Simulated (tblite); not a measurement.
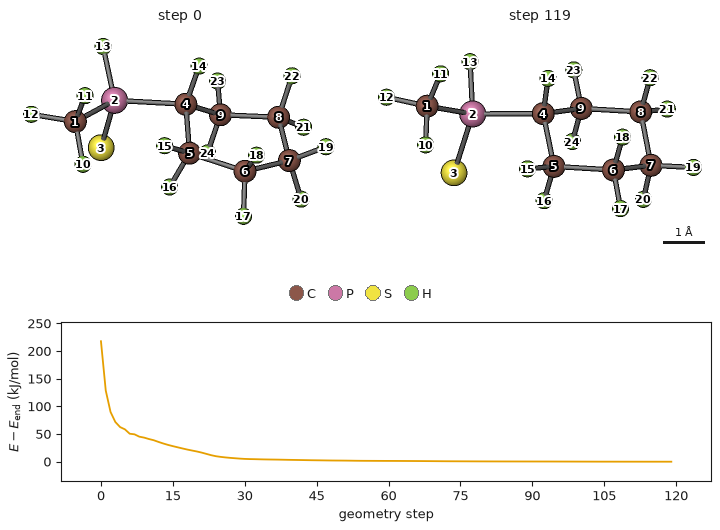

First and last geometry of a relaxation of C₇H₁₅PS, with the history of the run. A ball-and-stick model, seen from a free direction.

Method: tblite, GFN2-xTB geometry optimisation, gas phase. 

### What do the curves and the structures tell?

It converged. H19 moves most after the best rigid fit: 0.70 Å. Largest moves by element: H 0.70 Å, S 0.64 Å, C 0.43 Å, P 0.34 Å. Some distances before and after: P2–S3 1.720 → 1.930 Å, C5–C6 1.480 → 1.526 Å, C1–H12 1.127 → 1.090 Å, C6–C7 1.489 → 1.526 Å. Bond angles that change, for instance: C1–P2–H13 112.4° → 101.0°, C1–P2–S3 106.0° → 114.8°, C4–P2–H13 108.6° → 100.4°. Among other motions, torsion angles change about C6–C7 by about 45°, C5–C6 by about 30°, C7–C8 by about 30°. Over 119 geometry steps the energy falls by 217.9 kJ/mol.
